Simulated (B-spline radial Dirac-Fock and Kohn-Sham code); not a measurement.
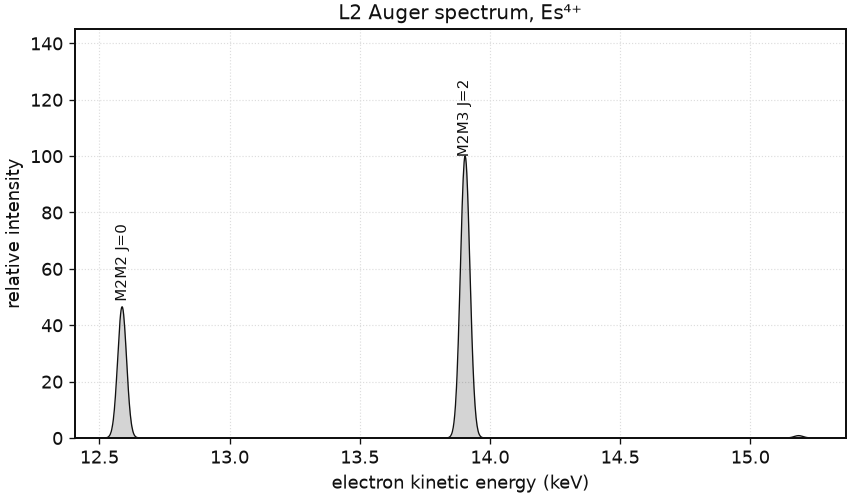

Fig. 1. The Auger multiplet of an L2 hole with both final holes in M23, lines labelled by the leading pair of holes and J, broadened by 40 eV full width. Kinetic energies count from the vacuum level; very weak lines are left out. Lines are named by their largest jj component, which in light atoms can differ from the customary names. Species: Es⁴⁺ in the configuration [Rn] 5f9, inside a Watson sphere of charge −4 and radius 1.6 Å that stands in for a crystal. Computed with a radial B-spline solver: Dirac–Fock ΔSCF energies in intermediate coupling of the two holes, Coulomb rates, valence shells as spectators.

What can be read from it?

The strongest line is L2-M2M3 J=2 at 13.901 keV (47 % of the multiplet), followed by L2-M2M2 J=0 at 12.587 keV (30 %), L2-M2M3 J=1 at 13.914 keV (22 %), L2-M3M3 J=0 at 15.186 keV (0.53 %). The lines shown span 12.59 keV to 15.19 keV.
